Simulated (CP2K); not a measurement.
# CH5BN (SMILES B[N]C) at AM1

Aim: the energy change on altering one bond length of CH5BN at AM1, from 2 runs. 

The calculation is run with CP2K 2026.2.

5 further runs of the same task are left out: 5 set aside as unsound or not needed.

## 1. Starting point

CH5BN has 8 atoms, charge 0, and is taken as a doublet. SMILES: `B[N]C`. The coordinates come from a PBE0-D4/def2-TZVP relaxation.

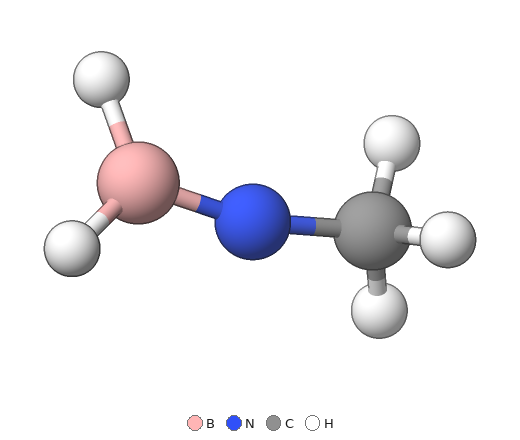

Viewed from a chosen angle; boron pink, nitrogen blue, carbon grey, hydrogen white.

## 2. A single-point energy at AM1

The input, molecule.inp:

```
&FORCE_EVAL
    METHOD QS
    &DFT
        MULTIPLICITY 2
        SPIN_POLARIZED T
        &QS
            METHOD AM1
            EPS_DEFAULT 1.0E-10
            &SE
                &COULOMB
                    CUTOFF [angstrom] 50
                    RC_RANGE [angstrom] 0
                &END COULOMB
                &EXCHANGE
                    CUTOFF [angstrom] 50
                    RC_RANGE [angstrom] 0
                &END EXCHANGE
            &END SE
        &END QS
        # cluster boundary conditions
        &POISSON
            PERIODIC NONE
            POISSON_SOLVER ANALYTIC
        &END POISSON
        # SCF settings
        &SCF
            SCF_GUESS ATOMIC
            EPS_SCF 1.0E-06
            MAX_SCF 100
            ADDED_MOS 8
            &DIAGONALIZATION
                ALGORITHM STANDARD
            &END DIAGONALIZATION
            &MIXING
                METHOD DIRECT_P_MIXING
                ALPHA 0.4
            &END MIXING
        &END SCF
        &PRINT
            &MOMENTS
                PERIODIC F
                REFERENCE COM
                MAX_MOMENT 1
            &END MOMENTS
            &MO ON
                ENERGIES T
                OCCUPATION_NUMBERS T
                NDIGITS 6
                &EACH
                    QS_SCF 0
                &END EACH
                ADD_LAST NUMERIC
            &END MO
            &HIRSHFELD OFF
            &END HIRSHFELD
        &END PRINT
    &END DFT
    &SUBSYS
        # box in angstrom
        &CELL
            ABC 14.4 16 15.7
            PERIODIC NONE
        &END CELL
        &COORD
            B     -0.373900     1.096100    -0.965000
            N      0.058500     0.275600    -0.008700
            C      0.339600    -0.835900     0.776800
            H     -1.007800     0.632300    -1.885400
            H     -0.143000     2.276400    -0.921600
            H     -0.096400    -0.755000     1.778600
            H      1.416200    -1.018200     0.865300
            H     -0.101000    -1.728600     0.304400
        &END COORD
        &TOPOLOGY
            &CENTER_COORDINATES
            &END CENTER_COORDINATES
        &END TOPOLOGY
    &END SUBSYS
&END FORCE_EVAL

&GLOBAL
    PROJECT_NAME molecule
    RUN_TYPE ENERGY
    PRINT_LEVEL MEDIUM
&END GLOBAL
```

The run is started by

```sh
$ OMP_NUM_THREADS=1 cp2k.psmp -i molecule.inp -o molecule.out
```

Log, cut to the lines that bear on the results:

```text
CP2K| version string:                                       CP2K version 2026.2
[...]
 GLOBAL| Method name                                                        CP2K
[...]
 GLOBAL| Run type                                                         ENERGY
[...]
                             - Atoms:                                          8
[...]
                             - Spherical basis functions:                     17
[...]
 Number of electrons:                                                          9
[...]
     1 P_Mix/Diag. 0.40E+00    0.0     0.40905659       -12.1959698145 -1.22E+01
[...]
    17 DIIS/Diag.  0.18E-06    0.0     0.00000050       -17.3549365332 -1.15E-11
  *** SCF run converged in    17 steps ***
  Core-core repulsion energy [eV]:                            799.80141261642996
  Core Hamiltonian energy [eV]:                              -722.06917359267663
  Two-electron integral energy [eV]:                        -1099.96815766916211
  Electronic energy [eV]:                                   -1272.05325242725780
  Total energy [eV]:                                         -472.25183981082779
  Atomic reference energy [eV]:                               473.41486195657194
  Heat of formation [kcal/mol]:                                26.81992994642973
[...]
 SE_DIPOLE| Moment [Debye]         -0.21191559       1.35947859      -0.74107283
 SE_DIPOLE| Derivative [a.u.]       0.00000000       0.00000000       0.00000000
 ENERGY| Total FORCE_EVAL ( QS ) energy [hartree]            -17.354936533190820
[...]
```

Run time: 1.3 s. Hardware: 1 thread of AMD EPYC 7R43 (Zen 3), shared host; peak memory 0.18 GiB.

## 3. The distorted shape, same level

Changes to molecule.inp since step 2:

```diff
@@ -1 +1,7 @@
+&GLOBAL
+    PROJECT molecule
+    RUN_TYPE ENERGY
+    PRINT_LEVEL MEDIUM
+&END GLOBAL
+
 &FORCE_EVAL
@@ -4,3 +10,3 @@
         MULTIPLICITY 2
-        SPIN_POLARIZED T
+        UNRESTRICTED_KOHN_SHAM T
         &QS
@@ -19,3 +25,2 @@
         &END QS
-        # cluster boundary conditions
         &POISSON
@@ -24,3 +29,2 @@
         &END POISSON
-        # SCF settings
         &SCF
@@ -58,5 +62,4 @@
     &SUBSYS
-        # box in angstrom
         &CELL
-            ABC 14.4 16 15.7
+            ABC 14.4 16 15.6
             PERIODIC NONE
@@ -64,10 +67,10 @@
         &COORD
-            B     -0.373900     1.096100    -0.965000
-            N      0.058500     0.275600    -0.008700
-            C      0.339600    -0.835900     0.776800
-            H     -1.007800     0.632300    -1.885400
-            H     -0.143000     2.276400    -0.921600
+            B     -0.417500     1.104190    -0.864819
+            N      0.014900     0.283690     0.091481
+            C      0.296000    -0.827810     0.876981
+            H     -1.051400     0.640390    -1.785219
+            H     -0.186600     2.284490    -0.821419
             H     -0.096400    -0.755000     1.778600
-            H      1.416200    -1.018200     0.865300
-            H     -0.101000    -1.728600     0.304400
+            H      1.372600    -1.010110     0.965481
+            H     -0.144600    -1.720510     0.404581
         &END COORD
@@ -79,7 +82 @@
 &END FORCE_EVAL
-
-&GLOBAL
-    PROJECT_NAME molecule
-    RUN_TYPE ENERGY
-    PRINT_LEVEL MEDIUM
-&END GLOBAL
```

The run is started by

```sh
$ OMP_NUM_THREADS=1 cp2k.psmp -i molecule.inp > molecule.out 2>&1
```

Log, cut to the lines that bear on the results:

```text
CP2K| version string:                                       CP2K version 2026.2
[...]
 GLOBAL| Method name                                                        CP2K
[...]
 GLOBAL| Run type                                                         ENERGY
[...]
                             - Atoms:                                          8
[...]
                             - Spherical basis functions:                     17
[...]
 Number of electrons:                                                          9
[...]
     1 P_Mix/Diag. 0.40E+00    0.0     0.41212528       -12.1366832052 -1.21E+01
[...]
    19 DIIS/Diag.  0.30E-06    0.0     0.00000094       -17.3411072504 -4.33E-11
  *** SCF run converged in    19 steps ***
  Core-core repulsion energy [eV]:                            805.03695612572938
  Core Hamiltonian energy [eV]:                              -722.78759240214094
  Two-electron integral energy [eV]:                        -1108.24977922291100
  Electronic energy [eV]:                                   -1276.91248201359645
  Total energy [eV]:                                         -471.87552588786718
  Atomic reference energy [eV]:                               473.41486195657194
  Heat of formation [kcal/mol]:                                35.49793585422874
[...]
 SE_DIPOLE| Moment [Debye]         -0.21542084       1.35944067      -0.72194396
 SE_DIPOLE| Derivative [a.u.]       0.00000000       0.00000000       0.00000000
 ENERGY| Total FORCE_EVAL ( QS ) energy [hartree]            -17.341107250382407
[...]
```

Wall time 1.3 s (1 thread of AMD EPYC 7R43 (Zen 3), shared host); peak memory 0.18 GiB.

## 4. Results

At AM1:

| quantity | value |
| --- | --- |
| first shape: total energy | -17.35494 Eh |
| first shape: dipole moment | 1.56 D |
| first shape: HOMO energy (highest over α and β) | -9.55 eV |
| first shape: LUMO energy (lowest over α and β) | 0.20 eV |
| first shape: heat of formation | 26.8 kcal/mol |
| distorted shape: total energy | -17.34111 Eh |
| distorted shape: dipole moment | 1.55 D |
| distorted shape: HOMO energy (highest over α and β) | -9.57 eV |
| distorted shape: LUMO energy (lowest over α and β) | 0.19 eV |
| distorted shape: heat of formation | 35.5 kcal/mol |
| energy change with the C3–H6 bond shortened from 1.096 to 0.986 Å | 0.376 eV |

In words: With the C3–H6 bond shortened from 1.096 to 0.986 Å the energy rises by 0.38 eV (36.3 kJ/mol). The first shape isn't relaxed at this level, so the change isn't measured from a minimum.
